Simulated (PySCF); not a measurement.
Consider C6H12N2OSi (SMILES C=C1[SiH2]N(C)C[C@H]1C(N)=O).

```xyz
22

C     0.6614    2.7289    0.1650
C     0.1964    1.4917    0.1022
Si   -1.1733    0.8150   -0.9915
N    -1.0134   -0.7522   -0.2888
C    -1.9227   -1.8477   -0.4774
C    -0.3253   -0.7461    0.9890
C     0.7192    0.3732    0.9724
C     2.0525   -0.0700    0.3688
N     1.9313   -0.8133   -0.7503
O     3.1219    0.2392    0.8441
H     1.4431    3.0152    0.8521
H     0.2834    3.5034   -0.4813
H    -2.4372    1.5369   -0.7866
H    -0.8937    0.6738   -2.4242
H    -1.3918   -2.8007   -0.3910
H    -2.3623   -1.7770   -1.4693
H    -2.7320   -1.8430    0.2624
H    -1.0334   -0.5799    1.8140
H     0.1455   -1.7231    1.1532
H     0.9334    0.7272    1.9840
H     1.0243   -1.0262   -1.1311
H     2.7621   -1.1057   -1.2363
```

Geometry: GFN2-xTB.

All numbers below come from PBE0/pcSseg-1, SCF density, gas phase, non-relativistic (PySCF).

Q: Predict the electron density and electron localisation function between the atoms.

A: C–C (1.32 Å): ρ is about 2.3 e/Å³ halfway; the ELF peaks at about 0.95 between the atoms: a short, multiple covalent bond.
Si–N (1.72 Å): ρ is about 1.1 e/Å³ halfway; the ELF peaks at about 0.90 between the atoms; a shared but strongly polarised pair.
C–Si (1.88 Å): ρ is about 0.95 e/Å³ halfway; the ELF peaks at about 0.95 between the atoms (a covalent bond).

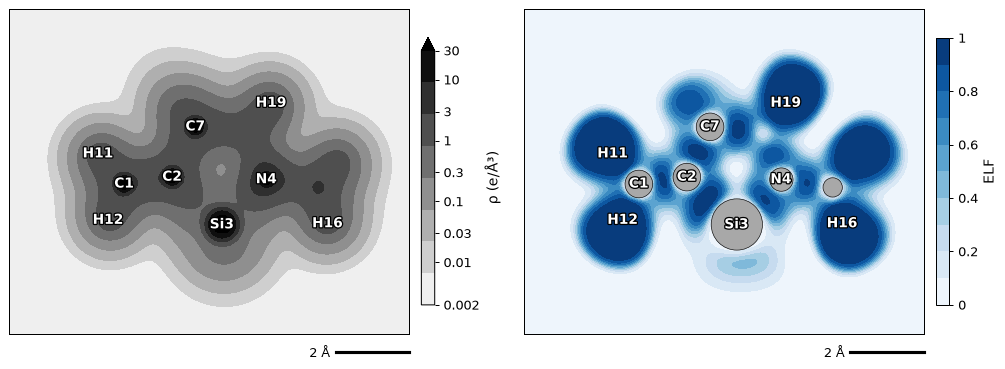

Computed electron density and electron localisation function on the plane of atoms H11, C1 and H12, in this order. Grey discs cover the atomic cores in the ELF map. 

The PBE0/pcSseg-1 NMR shielding run behind this (22 atoms in its input) took 1.8 min on one thread of Arm Neoverse N1, with a peak memory of 1.1 GiB. The host was shared with other jobs, which can slow a run.
